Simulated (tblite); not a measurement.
**Run report: C₇H₁₃NOSi, geometry relaxation**

The run: geometry relaxation of C₇H₁₃NOSi. Method and program: GFN2-xTB geometry optimisation, gas phase (tblite 0.8.0).

It belongs to a series of runs on one base structure; here: CH2 inserted into a C-C bond.

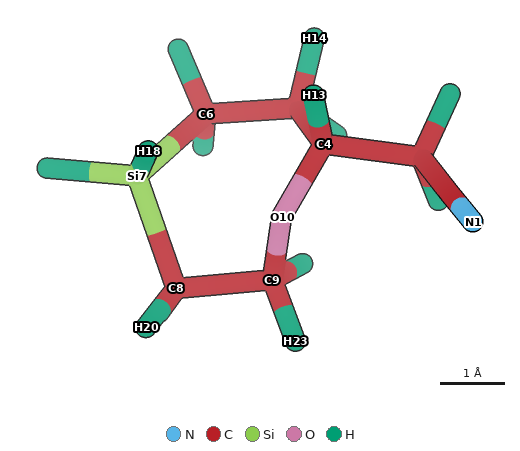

Figure 1. The structure as given in the input (stick view, seen at a tilt; atoms are numbered from 1 in the order of the input). Bond lengths as drawn: C–C 1.44 to 1.54 Å, C–H 1.10 to 1.13 Å, C–N 1.17 Å, C–O 1.38 to 1.39 Å, C–Si 1.84 to 1.87 Å and H–Si 1.47 to 1.48 Å.

## Input
```
{"job": {"kind": "relax", "xc": "GFN2-xTB", "basis": "xTB"}, "charge": 0, "multiplicity": 1}
N      3.453700    -0.972900     2.118000
C      2.949500    -0.563700     1.140500
C      2.345200    -0.057200    -0.065200
C      0.945600     0.492700     0.272000
C      0.363800     0.989400    -0.968400
C     -1.114900     1.181800    -1.036800
Si    -2.061900     0.615000     0.441600
C     -1.861000    -1.248700     0.440900
C     -0.361900    -1.440700     0.267800
O      0.198600    -0.410000     1.004500
H      2.918400     0.770900    -0.526500
H      2.271800    -0.866000    -0.814800
H      1.135600     1.356400     0.957600
H      0.833400     1.991900    -1.175300
H      0.665600     0.345100    -1.819900
H     -1.363400     2.244800    -1.260200
H     -1.490200     0.605400    -1.907200
H     -1.481200     1.108600     1.712400
H     -3.473800     1.006500     0.309500
H     -2.244500    -1.643600     1.406000
H     -2.430400    -1.660800    -0.424600
H     -0.091600    -1.410300    -0.800300
H     -0.111000    -2.407700     0.738400
```

The first line tells a small driver script what to run in tblite; the rest is the geometry in Å.

Run as:
```bash
OMP_NUM_THREADS=1 python <driver script> task.json out
```

## What the program printed
```
step      E/eV     max force
  0    -823.46362    3.672
  1    -823.40672   12.926
  2    -823.79894    2.452
  3    -823.89508    1.060
  4    -823.93324    0.466
  5    -823.98853    1.201
  6    -824.01268    0.828
  7    -824.03032    0.267
  8    -824.04372    0.446
  9    -824.05667    0.532
 10    -824.06676    0.347
 11    -824.07547    0.175
 12    -824.08173    0.200
 13    -824.08635    0.256
 14    -824.09060    0.163
 15    -824.09482    0.175
 16    -824.09851    0.152
 17    -824.10134    0.172
 18    -824.10353    0.109
 19    -824.10555    0.112
 20    -824.10765    0.139
 21    -824.10984    0.167
 22    -824.11207    0.106
 23    -824.11440    0.115
 24    -824.11711    0.152
 25    -824.12053    0.244
 26    -824.12482    0.253
 27    -824.12979    0.158
 28    -824.13512    0.169
 29    -824.14110    0.251
 30    -824.14810    0.277
 31    -824.15633    0.257
 32    -824.16612    0.264
 33    -824.17717    0.266
 34    -824.18786    0.317
 35    -824.19595    0.207
 36    -824.20104    0.176
 37    -824.19134    0.516
 38    -824.20719    0.206
 39    -824.20951    0.146
 40    -824.21567    0.127
 41    -824.21742    0.135
 42    -824.22295    0.197
 43    -824.22534    0.146
 44    -824.22725    0.076
 45    -824.22879    0.091
 46    -824.23081    0.118
 47    -824.23308    0.155
 48    -824.23567    0.132
 49    -824.23860    0.117
 50    -824.24174    0.193
 51    -824.24485    0.131
 52    -824.24749    0.101
 53    -824.24993    0.092
 54    -824.25150    0.096
 55    -824.25386    0.107
 56    -824.25606    0.093
 57    -824.25803    0.085
 58    -824.25951    0.076
 59    -824.26095    0.091
 60    -824.26252    0.101
 61    -824.26418    0.101
 62    -824.26593    0.110
 63    -824.26792    0.110
 64    -824.27023    0.098
 65    -824.27258    0.100
 66    -824.27450    0.099
 67    -824.27592    0.099
 68    -824.27713    0.092
 69    -824.27877    0.087
 70    -824.28136    0.103
 71    -824.28337    0.111
 72    -824.28490    0.106
 73    -824.28646    0.087
 74    -824.28793    0.087
 75    -824.28937    0.094
 76    -824.29058    0.094
 77    -824.29173    0.074
 78    -824.29265    0.066
 79    -824.29340    0.069
 80    -824.29431    0.068
 81    -824.29533    0.071
 82    -824.29630    0.063
 83    -824.29707    0.056
 84    -824.29764    0.061
 85    -824.29822    0.065
 86    -824.29897    0.058
 87    -824.30042    0.068
 88    -824.30158    0.088
 89    -824.30273    0.089
 90    -824.30362    0.058
 91    -824.30441    0.057
 92    -824.30524    0.058
 93    -824.30614    0.063
 94    -824.30699    0.099
 95    -824.30774    0.082
 96    -824.30862    0.052
 97    -824.30934    0.061
 98    -824.31008    0.050
 99    -824.31071    0.044
100    -824.31108    0.036
101    -824.31136    0.027
102    -824.31159    0.035
103    -824.31180    0.034
104    -824.31198    0.030
105    -824.31217    0.040
106    -824.31235    0.038
107    -824.31247    0.122
108    -824.31263    0.041
109    -824.31278    0.048
110    -824.31291    0.034
111    -824.31298    0.017
112    -824.31301    0.015
113    -824.31305    0.017
114    -824.31310    0.014
115    -824.31315    0.012
116    -824.31318    0.011
117    -824.31321    0.013
118    -824.31325    0.014
119    -824.31329    0.014
120    -824.31335    0.016
121    -824.31342    0.018
122    -824.31349    0.022
123    -824.31357    0.023
124    -824.31366    0.019
125    -824.31374    0.016
126    -824.31381    0.018
127    -824.31387    0.016
128    -824.31395    0.017
129    -824.31405    0.019
130    -824.31417    0.018
131    -824.31425    0.017
132    -824.31430    0.013
133    -824.31433    0.011
134    -824.31435    0.009
```

## Trajectory as extended XYZ (Å, eV, eV/Å), 5 of the 135 frames kept, from step=0 to step=134
```
23
Properties=species:S:1:pos:R:3:forces:R:3 step=0 energy=-823.46362
N     3.4537   -0.9729    2.1180   -1.6350   1.2660  -3.0340
C     2.9495   -0.5637    1.1405    1.9000  -1.1330   2.6950
C     2.3452   -0.0572   -0.0652    0.4090  -0.1270  -0.2090
C     0.9456    0.4927    0.2720    1.6290   0.4290   1.8160
C     0.3638    0.9894   -0.9684    0.5170   1.6550  -2.7510
C    -1.1149    1.1818   -1.0368   -1.0560   0.8580  -1.4640
Si   -2.0619    0.6150    0.4416   -0.5390   0.3430   1.7970
C    -1.8610   -1.2487    0.4409   -1.1840  -0.4970  -0.6000
C    -0.3619   -1.4407    0.2678   -1.1400  -1.3090   0.1270
O     0.1986   -0.4100    1.0045    0.5480   0.3600   0.4220
H     2.9184    0.7709   -0.5265    0.0520  -0.4470   0.3800
H     2.2718   -0.8660   -0.8148    0.0590   0.1140   0.3260
H     1.1356    1.3564    0.9576   -0.3670  -0.4870  -0.0360
H     0.8334    1.9919   -1.1753   -0.0950  -0.8110   0.0500
H     0.6656    0.3451   -1.8199    0.0150   0.2210   0.2750
H    -1.3634    2.2448   -1.2602    0.1760  -0.6660   0.1260
H    -1.4902    0.6054   -1.9072   -0.0150   0.3820   0.3050
H    -1.4812    1.1086    1.7124   -0.4700   0.2450  -0.2480
H    -3.4738    1.0065    0.3095    0.0820  -0.0210  -0.0450
H    -2.2445   -1.6436    1.4060    0.3440  -0.1010  -0.8750
H    -2.4304   -1.6608   -0.4246    0.2980  -0.1990   0.8500
H    -0.0916   -1.4103   -0.8003   -0.0090  -0.2390   0.4730
H    -0.1110   -2.4077    0.7384    0.4800   0.1640  -0.3820
23
Properties=species:S:1:pos:R:3:forces:R:3 step=34 energy=-824.18786
N     3.4825   -0.8858    2.1484   -0.1440   0.0720  -0.2600
C     2.9884   -0.5557    1.1699    0.1280   0.0010   0.2900
C     2.3712   -0.1364   -0.0643    0.0610  -0.0340   0.0450
C     1.0077    0.5516    0.1979    0.0360  -0.0980  -0.0310
C     0.3644    1.0220   -1.1159    0.0530  -0.0210  -0.0510
C    -1.1102    1.4174   -0.9644    0.0490   0.0310  -0.0260
Si   -2.1178    0.5443    0.4226    0.0320  -0.0110  -0.0250
C    -1.8621   -1.3482    0.4592    0.0060  -0.0590  -0.0020
C    -0.3566   -1.4632    0.3299    0.0190   0.0940  -0.0420
O     0.1457   -0.2742    0.9377    0.0500  -0.0040   0.1510
H     3.0597    0.5474   -0.5723   -0.1270  -0.0120  -0.0170
H     2.2428   -1.0359   -0.6789   -0.0640   0.1280  -0.0390
H     1.1633    1.4219    0.8542   -0.0280  -0.1420  -0.0380
H     0.9566    1.8598   -1.4869   -0.0250   0.0760  -0.0500
H     0.4546    0.2299   -1.8619   -0.0360  -0.0860  -0.0100
H    -1.1711    2.4957   -0.7977   -0.0340  -0.1100   0.0700
H    -1.6090    1.2368   -1.9228    0.0660   0.0520   0.1330
H    -1.8991    1.1231    1.7442   -0.0080   0.0760   0.0020
H    -3.5210    0.7538    0.0353   -0.0900   0.0580  -0.0170
H    -2.1939   -1.7557    1.4088   -0.0560   0.0150   0.0480
H    -2.3724   -1.8978   -0.3263   -0.0290  -0.0090  -0.0320
H    -0.1113   -1.4833   -0.7301    0.1840  -0.1270  -0.0970
H     0.0828   -2.3406    0.8234   -0.0410   0.1090  -0.0030
23
Properties=species:S:1:pos:R:3:forces:R:3 step=67 energy=-824.27592
N     3.5576   -0.7470    2.0655    0.0270  -0.0340   0.0010
C     3.0477   -0.4770    1.0795    0.0170   0.0140   0.0490
C     2.3834   -0.1151   -0.1449    0.0130  -0.0240   0.0240
C     1.0023    0.5105    0.1584    0.0100   0.0360   0.0390
C     0.2915    0.9081   -1.1341   -0.0150  -0.0150   0.0080
C    -1.0581    1.5492   -0.8356   -0.0250   0.0180   0.0070
Si   -2.1757    0.5411    0.3494    0.0040  -0.0110  -0.0130
C    -1.8337   -1.3362    0.3345   -0.0050  -0.0200   0.0050
C    -0.3267   -1.5016    0.4862   -0.0090  -0.0040   0.0000
O     0.1946   -0.2785    0.9959    0.0160  -0.0160   0.0300
H     2.9961    0.6220   -0.6708   -0.0040  -0.0220  -0.0150
H     2.2934   -1.0045   -0.7739   -0.0490  -0.0210  -0.0010
H     1.1697    1.4057    0.7670   -0.0010   0.0960   0.0240
H     0.9355    1.5962   -1.6877   -0.0260  -0.0030  -0.0340
H     0.1441    0.0174   -1.7476   -0.0160   0.0010  -0.0730
H    -0.8978    2.5355   -0.3986    0.0250  -0.0120   0.0160
H    -1.5723    1.7189   -1.7808   -0.0340  -0.0150  -0.0220
H    -2.1135    1.0451    1.7191    0.0420   0.0410   0.0090
H    -3.5505    0.7007   -0.1520   -0.0490   0.0300  -0.0120
H    -2.3501   -1.7726    1.1855   -0.0020  -0.0420   0.0380
H    -2.2120   -1.8488   -0.5466    0.0530   0.0260  -0.0730
H     0.1343   -1.7629   -0.4691    0.0300  -0.0020  -0.0120
H    -0.0645   -2.2790    1.2109   -0.0020  -0.0200   0.0040
23
Properties=species:S:1:pos:R:3:forces:R:3 step=100 energy=-824.31108
N     3.6318   -0.7111    1.9949    0.0060  -0.0130  -0.0030
C     3.0689   -0.4603    1.0328    0.0130   0.0080   0.0110
C     2.3503   -0.1368   -0.1723    0.0110  -0.0040  -0.0090
C     0.9901    0.5202    0.1567   -0.0070   0.0040  -0.0110
C     0.2252    0.8583   -1.1239   -0.0050   0.0090  -0.0150
C    -1.0880    1.5616   -0.7950    0.0000   0.0030   0.0100
Si   -2.1753    0.5571    0.4164    0.0170  -0.0200   0.0010
C    -1.7550   -1.2867    0.1562    0.0030  -0.0060  -0.0120
C    -0.3139   -1.4800    0.6253   -0.0200  -0.0080   0.0290
O     0.2239   -0.2373    1.0628   -0.0220   0.0130   0.0080
H     2.9497    0.5593   -0.7638    0.0090   0.0030  -0.0090
H     2.2093   -1.0513   -0.7552    0.0030  -0.0120   0.0000
H     1.1845    1.4463    0.7134   -0.0110   0.0000  -0.0020
H     0.8567    1.4904   -1.7543   -0.0130   0.0100  -0.0020
H     0.0213   -0.0628   -1.6755   -0.0020   0.0170  -0.0070
H    -0.8730    2.5430   -0.3709    0.0040  -0.0190  -0.0140
H    -1.6323    1.7371   -1.7236    0.0190   0.0040   0.0050
H    -2.0396    1.0019    1.7995    0.0040  -0.0210   0.0160
H    -3.5773    0.7244   -0.0006   -0.0160   0.0210  -0.0150
H    -2.4327   -1.9254    0.7175    0.0140   0.0060   0.0040
H    -1.8715   -1.5587   -0.8933    0.0170  -0.0130   0.0120
H     0.3134   -1.9389   -0.1447    0.0030   0.0230  -0.0190
H    -0.2712   -2.1233    1.5078   -0.0250  -0.0070   0.0220
23
Properties=species:S:1:pos:R:3:forces:R:3 step=134 energy=-824.31435
N     3.6732   -0.7181    1.9445   -0.0020  -0.0020  -0.0010
C     3.0829   -0.4706    0.9980   -0.0020   0.0000  -0.0020
C     2.3340   -0.1590   -0.1921    0.0000  -0.0010  -0.0020
C     0.9896    0.5237    0.1528    0.0020   0.0020  -0.0020
C     0.2198    0.8761   -1.1222    0.0010  -0.0010   0.0010
C    -1.0902    1.5772   -0.7781    0.0010  -0.0020   0.0040
Si   -2.1892    0.5415    0.3953   -0.0040   0.0000   0.0010
C    -1.7309   -1.2922    0.1318    0.0040   0.0020  -0.0020
C    -0.3175   -1.4657    0.6833    0.0040  -0.0010   0.0000
O     0.2169   -0.2069    1.0764    0.0040   0.0010  -0.0010
H     2.9258    0.5189   -0.8126    0.0030  -0.0060   0.0010
H     2.1683   -1.0829   -0.7540    0.0010   0.0020  -0.0020
H     1.2089    1.4496    0.7008   -0.0040   0.0010   0.0010
H     0.8482    1.5192   -1.7448   -0.0020  -0.0010   0.0000
H     0.0141   -0.0356   -1.6879   -0.0010   0.0000   0.0050
H    -0.8688    2.5421   -0.3218    0.0020  -0.0030  -0.0030
H    -1.6254    1.7885   -1.7043    0.0010  -0.0050   0.0070
H    -2.0873    0.9499    1.7928   -0.0030   0.0010   0.0030
H    -3.5832    0.7055   -0.0510   -0.0060  -0.0010  -0.0070
H    -2.4261   -1.9508    0.6461    0.0010   0.0010  -0.0010
H    -1.7784   -1.5553   -0.9249   -0.0010   0.0030   0.0010
H     0.3437   -1.9759   -0.0240    0.0000   0.0050   0.0000
H    -0.3332   -2.0520    1.6059    0.0010   0.0040  -0.0010
```

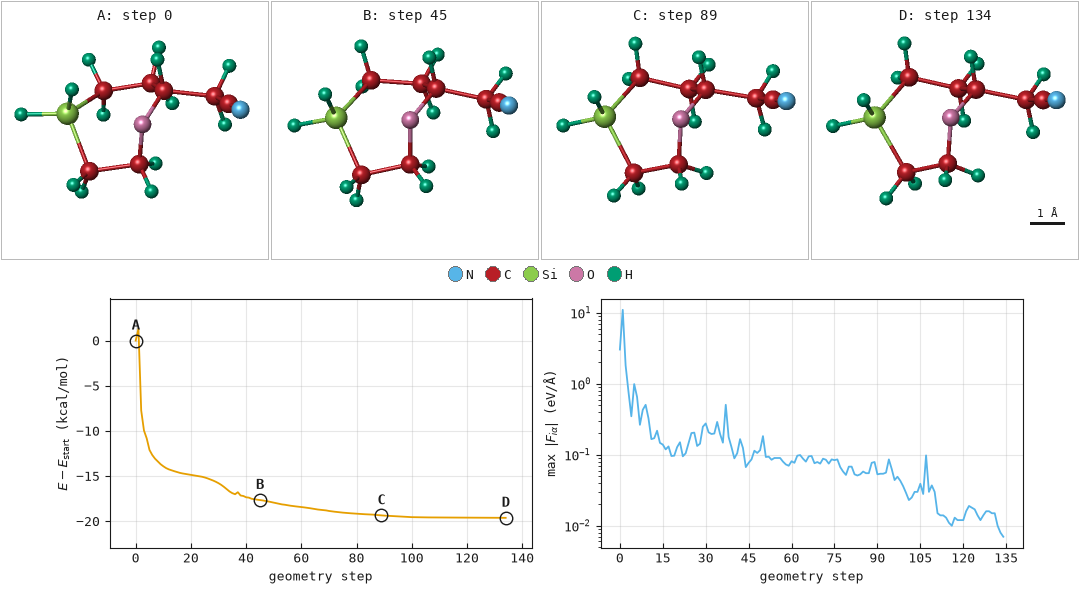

Figure 2. Frames of the relaxation (ball-and-stick view, seen at a tilt) above the curves, on which the letters mark them (steps are counted from 0).

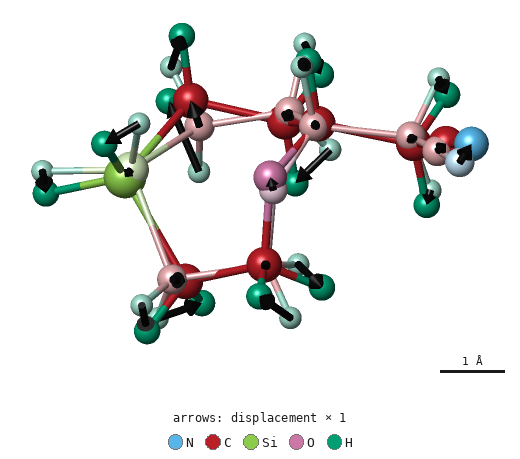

Figure 3. Start (faint) and end (solid) with the displacements as black arrows, at true length (ball-and-stick view, seen at a tilt). The two geometries are laid on each other by the best rigid fit. After 134 geometry steps the energy has fallen by 19.6 kcal/mol. The largest force component goes from 3 to 0.007 eV/Å. H17 moves most after the best rigid fit: 1.21 Å. By element the largest moves are H 1.21 Å, C 0.48 Å, N 0.38 Å, O 0.21 Å, Si 0.16 Å. Among the contacts that change: C4–C5 1.457 → 1.530 Å, C6–Si7 1.845 → 1.912 Å, C9–O10 1.385 → 1.423 Å, Si7–C8 1.874 → 1.908 Å. Among the angles that change: C4–C5–C6 118.6° → 110.5°, C8–C9–O10 104.1° → 110.3°, C8–Si7–H18 106.8° → 112.6°. (Atoms are counted from 1 in the order of the input.)

## Results in brief

| quantity | value |
| --- | --- |
| outcome | converged |
| total energy | −824.3143 eV |
| hardware | 1 CPU thread, shared host |
| wall time | 1.1 s |
| peak memory | 0.18 GiB |

Hardware used: one thread of Intel Xeon 6975P-C. The machine was shared with other jobs.
